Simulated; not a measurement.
**Run report: BH2Cl3, molecular dynamics (part 1 of 3)**

- system: BH2Cl3
- method: RKS PBE0-D4/def2-SVP

It belongs to a series of runs on one base structure; here: dynamics from the highest image of the converged band. Figures and captions count atoms from 1; the log counts them from 0 in places.

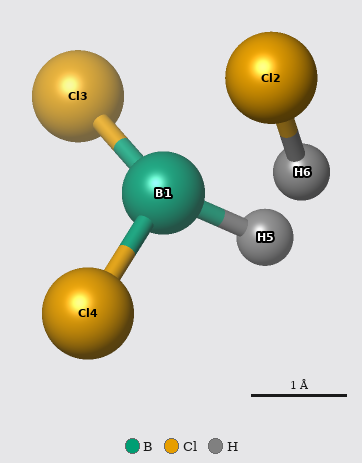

**Figure 1.** The starting structure (ball-and-stick view, seen at a tilt; atoms are numbered from 1 in the order of the input). Bond lengths as drawn: B–Cl 1.76 Å, B–H 1.30 Å and Cl–H 1.53 Å.

**Input**
```yaml
crystal:
  periodic: [false, false, false]
  atoms:
    - { symbol: B, position_ang: [0.01776, -0.335173, 0.013868] }
    - { symbol: Cl, position_ang: [0.009124, 0.138586, 2.063155] }
    - { symbol: Cl, position_ang: [1.548018, 0.171837, -0.700874] }
    - { symbol: Cl, position_ang: [-1.529117, 0.117845, -0.70136] }
    - { symbol: H, position_ang: [0.040082, -1.60967, 0.264421] }
    - { symbol: H, position_ang: [0.031932, -1.154027, 1.24709] }
basis:
  gaussian: { orbitals: def2-SVP }
hamiltonian:
  xc: pbe0
  dispersion: d4
md:
  timestep: 0.5
  n_steps: 200
  ensemble: nve
  temperature: 100.0
  initial_velocities: maxwell_boltzmann
  seed: 7801
```

Run on 1 thread of Arm Neoverse V2, 24 GiB of memory available, shared host.

Command:
```bash
dft run input.yaml --threads 1 --pin off --max-ram 2048MiB --backend cpu --events-out ev --progress --plain --runs-dir out
```

**What the program printed**
```
Engine: dft, aarch64-unknown-linux-gnu
Functional definition: PBE0
  parameter a = 0.25
  parameter kappa = 0.804
  parameter beta = 0.06672455060314922
  exchange = (1 - a)*pbe_x(kappa = kappa, mu = beta*pi^2/3) + a*exact_x
  correlation = pbe_c(beta = beta)
792 factors; integrals over basis functions are off by at most 4.2e-4 eV
mean field evaluation 1: about -38252.1786 eV, gradient 9.4e0 eV
mean field evaluation 2: about -38252.3343 eV, gradient 6.2e0 eV
mean field evaluation 4: about -38252.4317 eV, gradient 6.2e-1 eV
mean field evaluation 8: about -38252.4785 eV, gradient 2.5e-2 eV
mean field -38252.47847182 eV, -1405.7526553783 hartree, gradient 1.7e-5 eV, S^2 0.000000; 0 other end points of the search recorded, 0 dependent functions left out
the calculation of the forces begins
reference -38252.47849031 eV, -1405.7526560577 hartree; 29, 29 occupied and 49, 49 virtual orbitals, 792 factors
md step     0: t =     0.00 fs  T =   100.0 K  F+E_penalty+E_count = -38252.62549768 eV  E_kin = 0.051704 eV  conserved = -38252.57379368 eV  (27 SCF iters)
these checks for a lower state are left out or cut short: starts, cluster_reference, orbital_swaps, neighbouring_geometries, increment
792 factors; integrals over basis functions are off by at most 4.4e-4 eV
mean field evaluation 16: about -38252.4306 eV, gradient 4.9e-1 eV
mean field -38252.47731882 eV, -1405.7526130063 hartree, gradient 1.7e-5 eV, S^2 0.000000; 0 other end points of the search recorded, 0 dependent functions left out
the calculation of the forces begins
reference -38252.47733733 eV, -1405.7526136866 hartree; 29, 29 occupied and 49, 49 virtual orbitals, 792 factors
md step     1: t =     0.50 fs  T =    98.1 K  F+E_penalty+E_count = -38252.62448983 eV  E_kin = 0.050711 eV  conserved = -38252.57377864 eV  (23 SCF iters)
[... from here on the SCF iterations and repeated set-up lines of each step are left out, up to the last step ...]
md step     2: t =     1.00 fs  T =    92.7 K  F+E_penalty+E_count = -38252.62166420 eV  E_kin = 0.047918 eV  conserved = -38252.57374648 eV  (23 SCF iters)
md step     3: t =     1.50 fs  T =    84.7 K  F+E_penalty+E_count = -38252.61751327 eV  E_kin = 0.043810 eV  conserved = -38252.57370346 eV  (23 SCF iters)
md step     4: t =     2.00 fs  T =    75.5 K  F+E_penalty+E_count = -38252.61270679 eV  E_kin = 0.039050 eV  conserved = -38252.57365684 eV  (23 SCF iters)
md step     5: t =     2.50 fs  T =    66.5 K  F+E_penalty+E_count = -38252.60797823 eV  E_kin = 0.034365 eV  conserved = -38252.57361331 eV  (23 SCF iters)
md step     6: t =     3.00 fs  T =    58.9 K  F+E_penalty+E_count = -38252.60401468 eV  E_kin = 0.030436 eV  conserved = -38252.57357884 eV  (23 SCF iters)
md step     7: t =     3.50 fs  T =    53.8 K  F+E_penalty+E_count = -38252.60136236 eV  E_kin = 0.027805 eV  conserved = -38252.57355762 eV  (24 SCF iters)
md step     8: t =     4.00 fs  T =    51.8 K  F+E_penalty+E_count = -38252.60035831 eV  E_kin = 0.026806 eV  conserved = -38252.57355206 eV  (22 SCF iters)
md step     9: t =     4.50 fs  T =    53.2 K  F+E_penalty+E_count = -38252.60109109 eV  E_kin = 0.027528 eV  conserved = -38252.57356272 eV  (23 SCF iters)
md step    10: t =     5.00 fs  T =    57.6 K  F+E_penalty+E_count = -38252.60339128 eV  E_kin = 0.029803 eV  conserved = -38252.57358823 eV  (23 SCF iters)
md step    11: t =     5.50 fs  T =    64.3 K  F+E_penalty+E_count = -38252.60685273 eV  E_kin = 0.033227 eV  conserved = -38252.57362577 eV  (23 SCF iters)
md step    12: t =     6.00 fs  T =    72.0 K  F+E_penalty+E_count = -38252.61088262 eV  E_kin = 0.037212 eV  conserved = -38252.57367035 eV  (22 SCF iters)
md step    13: t =     6.50 fs  T =    79.4 K  F+E_penalty+E_count = -38252.61478132 eV  E_kin = 0.041066 eV  conserved = -38252.57371557 eV  (23 SCF iters)
md step    14: t =     7.00 fs  T =    85.3 K  F+E_penalty+E_count = -38252.61784528 eV  E_kin = 0.044091 eV  conserved = -38252.57375416 eV  (23 SCF iters)
md step    15: t =     7.50 fs  T =    88.4 K  F+E_penalty+E_count = -38252.61948305 eV  E_kin = 0.045704 eV  conserved = -38252.57377887 eV  (24 SCF iters)
md step    16: t =     8.00 fs  T =    88.1 K  F+E_penalty+E_count = -38252.61932867 eV  E_kin = 0.045545 eV  conserved = -38252.57378389 eV  (23 SCF iters)
md step    17: t =     8.50 fs  T =    84.3 K  F+E_penalty+E_count = -38252.61733162 eV  E_kin = 0.043565 eV  conserved = -38252.57376614 eV  (24 SCF iters)
md step    18: t =     9.00 fs  T =    77.5 K  F+E_penalty+E_count = -38252.61380132 eV  E_kin = 0.040075 eV  conserved = -38252.57372668 eV  (23 SCF iters)
md step    19: t =     9.50 fs  T =    69.1 K  F+E_penalty+E_count = -38252.60938608 eV  E_kin = 0.035714 eV  conserved = -38252.57367161 eV  (23 SCF iters)
md step    20: t =    10.00 fs  T =    60.7 K  F+E_penalty+E_count = -38252.60497524 eV  E_kin = 0.031364 eV  conserved = -38252.57361103 eV  (23 SCF iters)
md step    21: t =    10.50 fs  T =    54.1 K  F+E_penalty+E_count = -38252.60153464 eV  E_kin = 0.027977 eV  conserved = -38252.57355809 eV  (24 SCF iters)
md step    22: t =    11.00 fs  T =    51.0 K  F+E_penalty+E_count = -38252.59990277 eV  E_kin = 0.026378 eV  conserved = -38252.57352512 eV  (23 SCF iters)
md step    23: t =    11.50 fs  T =    52.4 K  F+E_penalty+E_count = -38252.60059952 eV  E_kin = 0.027079 eV  conserved = -38252.57352029 eV  (25 SCF iters)
md step    24: t =    12.00 fs  T =    58.3 K  F+E_penalty+E_count = -38252.60370081 eV  E_kin = 0.030156 eV  conserved = -38252.57354493 eV  (23 SCF iters)
md step    25: t =    12.50 fs  T =    68.1 K  F+E_penalty+E_count = -38252.60881821 eV  E_kin = 0.035225 eV  conserved = -38252.57359311 eV  (23 SCF iters)
md step    26: t =    13.00 fs  T =    80.3 K  F+E_penalty+E_count = -38252.61519135 eV  E_kin = 0.041538 eV  conserved = -38252.57365334 eV  (23 SCF iters)
md step    27: t =    13.50 fs  T =    93.1 K  F+E_penalty+E_count = -38252.62186602 eV  E_kin = 0.048154 eV  conserved = -38252.57371203 eV  (23 SCF iters)
md step    28: t =    14.00 fs  T =   104.7 K  F+E_penalty+E_count = -38252.62790649 eV  E_kin = 0.054149 eV  conserved = -38252.57375709 eV  (25 SCF iters)
md step    29: t =    14.50 fs  T =   113.7 K  F+E_penalty+E_count = -38252.63258621 eV  E_kin = 0.058806 eV  conserved = -38252.57378067 eV  (30 SCF iters)
md step    30: t =    15.00 fs  T =   119.4 K  F+E_penalty+E_count = -38252.63551496 eV  E_kin = 0.061735 eV  conserved = -38252.57378005 eV  (29 SCF iters)
md step    31: t =    15.50 fs  T =   121.7 K  F+E_penalty+E_count = -38252.63668555 eV  E_kin = 0.062928 eV  conserved = -38252.57375739 eV  (29 SCF iters)
md step    32: t =    16.00 fs  T =   121.3 K  F+E_penalty+E_count = -38252.63644517 eV  E_kin = 0.062727 eV  conserved = -38252.57371839 eV  (29 SCF iters)
md step    33: t =    16.50 fs  T =   119.4 K  F+E_penalty+E_count = -38252.63541111 eV  E_kin = 0.061741 eV  conserved = -38252.57366990 eV  (29 SCF iters)
md step    34: t =    17.00 fs  T =   117.5 K  F+E_penalty+E_count = -38252.63435866 eV  E_kin = 0.060739 eV  conserved = -38252.57361966 eV  (29 SCF iters)
md step    35: t =    17.50 fs  T =   117.1 K  F+E_penalty+E_count = -38252.63409898 eV  E_kin = 0.060524 eV  conserved = -38252.57357470 eV  (30 SCF iters)
md step    36: t =    18.00 fs  T =   119.6 K  F+E_penalty+E_count = -38252.63536496 eV  E_kin = 0.061824 eV  conserved = -38252.57354092 eV  (24 SCF iters)
md step    37: t =    18.50 fs  T =   126.1 K  F+E_penalty+E_count = -38252.63871342 eV  E_kin = 0.065190 eV  conserved = -38252.57352311 eV  (23 SCF iters)
md step    38: t =    19.00 fs  T =   137.2 K  F+E_penalty+E_count = -38252.64444837 eV  E_kin = 0.070924 eV  conserved = -38252.57352432 eV  (23 SCF iters)
md step    39: t =    19.50 fs  T =   152.8 K  F+E_penalty+E_count = -38252.65257146 eV  E_kin = 0.079026 eV  conserved = -38252.57354575 eV  (23 SCF iters)
md step    40: t =    20.00 fs  T =   172.5 K  F+E_penalty+E_count = -38252.66276458 eV  E_kin = 0.089179 eV  conserved = -38252.57358597 eV  (23 SCF iters)
md step    41: t =    20.50 fs  T =   194.9 K  F+E_penalty+E_count = -38252.67441462 eV  E_kin = 0.100774 eV  conserved = -38252.57364096 eV  (29 SCF iters)
md step    42: t =    21.00 fs  T =   218.5 K  F+E_penalty+E_count = -38252.68668697 eV  E_kin = 0.112984 eV  conserved = -38252.57370264 eV  (29 SCF iters)
md step    43: t =    21.50 fs  T =   241.6 K  F+E_penalty+E_count = -38252.69865658 eV  E_kin = 0.124897 eV  conserved = -38252.57375957 eV  (25 SCF iters, 3 dispersion substeps)
md step    44: t =    22.00 fs  T =   262.4 K  F+E_penalty+E_count = -38252.70948994 eV  E_kin = 0.135692 eV  conserved = -38252.57379833 eV  (29 SCF iters, 3 dispersion substeps)
md step    45: t =    22.50 fs  T =   280.2 K  F+E_penalty+E_count = -38252.71865676 eV  E_kin = 0.144851 eV  conserved = -38252.57380569 eV  (29 SCF iters, 3 dispersion substeps)
md step    46: t =    23.00 fs  T =   294.7 K  F+E_penalty+E_count = -38252.72612778 eV  E_kin = 0.152354 eV  conserved = -38252.57377370 eV  (29 SCF iters, 3 dispersion substeps)
md step    47: t =    23.50 fs  T =   307.1 K  F+E_penalty+E_count = -38252.73249001 eV  E_kin = 0.158786 eV  conserved = -38252.57370356 eV  (29 SCF iters, 3 dispersion substeps)
md step    48: t =    24.00 fs  T =   319.7 K  F+E_penalty+E_count = -38252.73891227 eV  E_kin = 0.165303 eV  conserved = -38252.57360933 eV  (29 SCF iters, 3 dispersion substeps)
md step    49: t =    24.50 fs  T =   335.4 K  F+E_penalty+E_count = -38252.74691731 eV  E_kin = 0.173401 eV  conserved = -38252.57351615 eV  (29 SCF iters, 3 dispersion substeps)
md step    50: t =    25.00 fs  T =   356.9 K  F+E_penalty+E_count = -38252.75798827 eV  E_kin = 0.184535 eV  conserved = -38252.57345350 eV  (29 SCF iters, 3 dispersion substeps)
md step    51: t =    25.50 fs  T =   386.2 K  F+E_penalty+E_count = -38252.77311871 eV  E_kin = 0.199675 eV  conserved = -38252.57344333 eV  (29 SCF iters, 3 dispersion substeps)
md step    52: t =    26.00 fs  T =   423.5 K  F+E_penalty+E_count = -38252.79247487 eV  E_kin = 0.218983 eV  conserved = -38252.57349177 eV  (29 SCF iters, 3 dispersion substeps)
md step    53: t =    26.50 fs  T =   467.5 K  F+E_penalty+E_count = -38252.81530876 eV  E_kin = 0.241724 eV  conserved = -38252.57358476 eV  (29 SCF iters, 3 dispersion substeps)
md step    54: t =    27.00 fs  T =   515.4 K  F+E_penalty+E_count = -38252.84016997 eV  E_kin = 0.266475 eV  conserved = -38252.57369490 eV  (29 SCF iters, 3 dispersion substeps)
md step    55: t =    27.50 fs  T =   563.9 K  F+E_penalty+E_count = -38252.86532713 eV  E_kin = 0.291535 eV  conserved = -38252.57379189 eV  (29 SCF iters, 3 dispersion substeps)
md step    56: t =    28.00 fs  T =   610.0 K  F+E_penalty+E_count = -38252.88923712 eV  E_kin = 0.315384 eV  conserved = -38252.57385300 eV  (29 SCF iters, 3 dispersion substeps)
md step    57: t =    28.50 fs  T =   651.9 K  F+E_penalty+E_count = -38252.91090317 eV  E_kin = 0.337034 eV  conserved = -38252.57386874 eV  (30 SCF iters, 3 dispersion substeps)
md step    58: t =    29.00 fs  T =   688.9 K  F+E_penalty+E_count = -38252.93003403 eV  E_kin = 0.356192 eV  conserved = -38252.57384222 eV  (29 SCF iters, 3 dispersion substeps)
md step    59: t =    29.50 fs  T =   721.8 K  F+E_penalty+E_count = -38252.94700461 eV  E_kin = 0.373219 eV  conserved = -38252.57378564 eV  (29 SCF iters, 3 dispersion substeps)
md step    60: t =    30.00 fs  T =   752.3 K  F+E_penalty+E_count = -38252.96267379 eV  E_kin = 0.388959 eV  conserved = -38252.57371527 eV  (29 SCF iters, 3 dispersion substeps)
md step    61: t =    30.50 fs  T =   782.3 K  F+E_penalty+E_count = -38252.97813505 eV  E_kin = 0.404488 eV  conserved = -38252.57364699 eV  (25 SCF iters, 3 dispersion substeps)
md step    62: t =    31.00 fs  T =   814.0 K  F+E_penalty+E_count = -38252.99446468 eV  E_kin = 0.420871 eV  conserved = -38252.57359401 eV  (29 SCF iters, 3 dispersion substeps)
md step    63: t =    31.50 fs  T =   849.0 K  F+E_penalty+E_count = -38253.01250860 eV  E_kin = 0.438943 eV  conserved = -38252.57356586 eV  (29 SCF iters, 3 dispersion substeps)
md step    64: t =    32.00 fs  T =   888.1 K  F+E_penalty+E_count = -38253.03272796 eV  E_kin = 0.459160 eV  conserved = -38252.57356826 eV  (29 SCF iters, 3 dispersion substeps)
md step    65: t =    32.50 fs  T =   931.3 K  F+E_penalty+E_count = -38253.05510905 eV  E_kin = 0.481506 eV  conserved = -38252.57360265 eV  (29 SCF iters, 3 dispersion substeps)
md step    66: t =    33.00 fs  T =   977.6 K  F+E_penalty+E_count = -38253.07914005 eV  E_kin = 0.505474 eV  conserved = -38252.57366645 eV  (29 SCF iters, 3 dispersion substeps)
md step    67: t =    33.50 fs  T =  1025.3 K  F+E_penalty+E_count = -38253.10385569 eV  E_kin = 0.530103 eV  conserved = -38252.57375254 eV  (29 SCF iters, 3 dispersion substeps)
md step    68: t =    34.00 fs  T =  1071.7 K  F+E_penalty+E_count = -38253.12795681 eV  E_kin = 0.554108 eV  conserved = -38252.57384872 eV  (29 SCF iters, 3 dispersion substeps)
md step    69: t =    34.50 fs  T =  1114.2 K  F+E_penalty+E_count = -38253.15001098 eV  E_kin = 0.576074 eV  conserved = -38252.57393722 eV  (29 SCF iters, 3 dispersion substeps)
md step    70: t =    35.00 fs  T =  1150.3 K  F+E_penalty+E_count = -38253.16873147 eV  E_kin = 0.594734 eV  conserved = -38252.57399722 eV  (29 SCF iters, 3 dispersion substeps)
md step    71: t =    35.50 fs  T =  1178.4 K  F+E_penalty+E_count = -38253.18330037 eV  E_kin = 0.609291 eV  conserved = -38252.57400900 eV  (29 SCF iters, 3 dispersion substeps)
md step    72: t =    36.00 fs  T =  1198.6 K  F+E_penalty+E_count = -38253.19366403 eV  E_kin = 0.619703 eV  conserved = -38252.57396118 eV  (29 SCF iters, 3 dispersion substeps)
md step    73: t =    36.50 fs  T =  1212.3 K  F+E_penalty+E_count = -38253.20068827 eV  E_kin = 0.626829 eV  conserved = -38252.57385912 eV  (29 SCF iters, 3 dispersion substeps)
md step    74: t =    37.00 fs  T =  1223.0 K  F+E_penalty+E_count = -38253.20605256 eV  E_kin = 0.632323 eV  conserved = -38252.57372920 eV  (29 SCF iters, 3 dispersion substeps)
md step    75: t =    37.50 fs  T =  1234.4 K  F+E_penalty+E_count = -38253.21182814 eV  E_kin = 0.638215 eV  conserved = -38252.57361361 eV  (29 SCF iters, 3 dispersion substeps)
md step    76: t =    38.00 fs  T =  1249.9 K  F+E_penalty+E_count = -38253.21982718 eV  E_kin = 0.646273 eV  conserved = -38252.57355444 eV  (29 SCF iters, 3 dispersion substeps)
md step    77: t =    38.50 fs  T =  1271.4 K  F+E_penalty+E_count = -38253.23096135 eV  E_kin = 0.657386 eV  conserved = -38252.57357502 eV  (29 SCF iters, 3 dispersion substeps)
md step    78: t =    39.00 fs  T =  1298.2 K  F+E_penalty+E_count = -38253.24489178 eV  E_kin = 0.671224 eV  conserved = -38252.57366785 eV  (29 SCF iters, 3 dispersion substeps)
md step    79: t =    39.50 fs  T =  1327.4 K  F+E_penalty+E_count = -38253.26014104 eV  E_kin = 0.686342 eV  conserved = -38252.57379921 eV  (25 SCF iters, 3 dispersion substeps)
md step    80: t =    40.00 fs  T =  1355.2 K  F+E_penalty+E_count = -38253.27461180 eV  E_kin = 0.700688 eV  conserved = -38252.57392427 eV  (30 SCF iters, 3 dispersion substeps)
md step    81: t =    40.50 fs  T =  1377.6 K  F+E_penalty+E_count = -38253.28627977 eV  E_kin = 0.712274 eV  conserved = -38252.57400561 eV  (29 SCF iters, 3 dispersion substeps)
md step    82: t =    41.00 fs  T =  1392.1 K  F+E_penalty+E_count = -38253.29378098 eV  E_kin = 0.719756 eV  conserved = -38252.57402498 eV  (29 SCF iters, 3 dispersion substeps)
md step    83: t =    41.50 fs  T =  1397.8 K  F+E_penalty+E_count = -38253.29670990 eV  E_kin = 0.722725 eV  conserved = -38252.57398511 eV  (29 SCF iters, 3 dispersion substeps)
md step    84: t =    42.00 fs  T =  1395.8 K  F+E_penalty+E_count = -38253.29559689 eV  E_kin = 0.721693 eV  conserved = -38252.57390353 eV  (29 SCF iters, 3 dispersion substeps)
md step    85: t =    42.50 fs  T =  1388.4 K  F+E_penalty+E_count = -38253.29165402 eV  E_kin = 0.717851 eV  conserved = -38252.57380286 eV  (29 SCF iters, 3 dispersion substeps)
md step    86: t =    43.00 fs  T =  1378.5 K  F+E_penalty+E_count = -38253.28642480 eV  E_kin = 0.712720 eV  conserved = -38252.57370461 eV  (29 SCF iters, 3 dispersion substeps)
md step    87: t =    43.50 fs  T =  1369.0 K  F+E_penalty+E_count = -38253.28144287 eV  E_kin = 0.707817 eV  conserved = -38252.57362557 eV  (29 SCF iters, 3 dispersion substeps)
md step    88: t =    44.00 fs  T =  1362.3 K  F+E_penalty+E_count = -38253.27795925 eV  E_kin = 0.704382 eV  conserved = -38252.57357677 eV  (29 SCF iters, 3 dispersion substeps)
md step    89: t =    44.50 fs  T =  1360.0 K  F+E_penalty+E_count = -38253.27675639 eV  E_kin = 0.703192 eV  conserved = -38252.57356425 eV  (29 SCF iters, 3 dispersion substeps)
md step    90: t =    45.00 fs  T =  1362.5 K  F+E_penalty+E_count = -38253.27804752 eV  E_kin = 0.704458 eV  conserved = -38252.57358903 eV  (29 SCF iters, 3 dispersion substeps)
md step    91: t =    45.50 fs  T =  1369.0 K  F+E_penalty+E_count = -38253.28145908 eV  E_kin = 0.707812 eV  conserved = -38252.57364712 eV  (29 SCF iters, 3 dispersion substeps)
```

The PBE0-D4/def2-SVP dynamics run behind this (6 atoms in its input) took 8.7 min of wall time on one thread of Arm Neoverse V2. The machine was shared with other jobs. The program was a development build.
